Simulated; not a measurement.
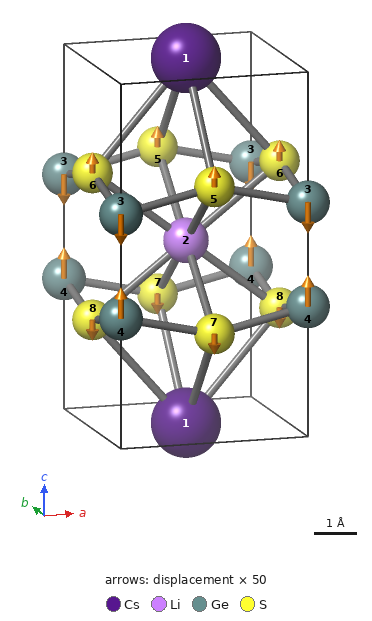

This is a relaxation of a crystal of CsLiGe$_{2}$S$_{4}$ (a generated structure, set up in P4/mmm). The starting structure is drawn; orange arrows show the displacements (the part carried along by the change of the cell is left out), magnified 50 times.

The picture is a ball-and-stick view of the cell of the calculation, seen slightly off an axis.

Theory: DFT PBE, scalar-relativistic, plane waves, PAW; settings changed.

The input:
```yaml
crystal:
  lattice:
    - [4.7493073088, 0.0, 0.0]
    - [0.0, 4.7493073088, 0.0]
    - [0.0, 0.0, 9.0726620217]
  atoms:
    - { symbol: Cs, position: [0.5, 0.5, 0.0] }
    - { symbol: Li, position: [0.5, 0.5, 0.5] }
    - { symbol: Ge, position: [0.0, 0.0, 0.6425511183] }
    - { symbol: Ge, position: [0.0, 0.0, 0.3574488817] }
    - { symbol: S, position: [0.5, 0.0, 0.7014572421] }
    - { symbol: S, position: [0.0, 0.5, 0.7014572421] }
    - { symbol: S, position: [0.5, 0.0, 0.2985427579] }
    - { symbol: S, position: [0.0, 0.5, 0.2985427579] }
basis:
  ecutwfc: 420
  xc_grid: 4
kpoints:
  mp_grid: { grid: [8, 8, 4] }
hamiltonian:
  xc: pbe
scf:
  occupations: { method: gaussian, width: 0.1 }
output:
  forces: true
  eigenvalues: true
  stress: true
relax:
  adjacent_minimum: "off"
  f_tol: 0.01
  max_steps: 80
  cell: { stress_tol: 0.05 }
```

Run as
```bash
dft run input.yaml --threads 1 --pin off --max-ram 2048MiB --backend cpu --events-out ev --progress --plain --runs-dir out
```

Atoms of which element are displaced furthest, and by how much?

Answer. Germanium: up to 0.016 Å, against 0.011 Å for sulfur.

Describe the change and its energy.

Answer. The energy falls by 0.7 meV per atom in 3 accepted moves (4 points after the start). The largest force component goes from 0.068 to 0.0016 eV/Å. The pressure goes from −0.30 to 0.00 GPa. At 1 point the geometry stayed and the basis and grid were re-selected for the new cell (energy shift of less than 0.05 meV per atom at most each time). The largest moves relative to the cell, 0.016 Å, are those of Ge3 and Ge4. Ge3 goes along −c. Largest moves by element: Ge 0.016 Å, S 0.011 Å. Cs and Li stay in place. The drawn cell changes as follows: a = b 4.749 → 4.724 Å (−0.5 %), c 9.073 → 9.116 Å (+0.5 %); the volume changes by −0.6 %. Near-neighbour distances that change, for instance: Cs1–S5 3.602 → 3.596 Å, Ge3–S5 2.434 → 2.428 Å. The space group stays P4/mmm (No. 123). Cost: 2 min on 1 thread of Arm Neoverse V1, on a shared host, peak memory 0.75 GiB.
